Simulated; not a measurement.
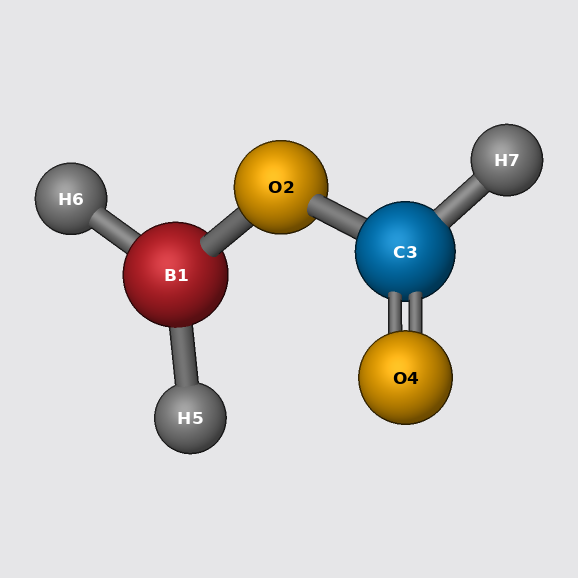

The questions are on Mulliken charges. Geometry: atoms displaced at random (about 0.03 Å) from a stationary point of GFN2-xTB. Level of theory: RKS HSE06 (plane-wave form)-D4/def2-TZVPP.

### Which atom carries the highest charge (most positive or least negative)?

C3 (0.24 e).

### And the lowest?

O4 (−0.23 e).

Give the Mulliken charges atom by atom.

```tsv
atom	value (e)
B1	0.11
O2	−0.20
C3	0.24
O4	−0.23
H5	−0.01
H6	0.01
H7	0.09
```

Mulliken values depend strongly on the basis set and can even reverse the polarity of a bond.

Timing: the run behind this (7 atoms in its input) took 1.3 s of wall time on 4 threads (processor not recorded). The program was a development build.
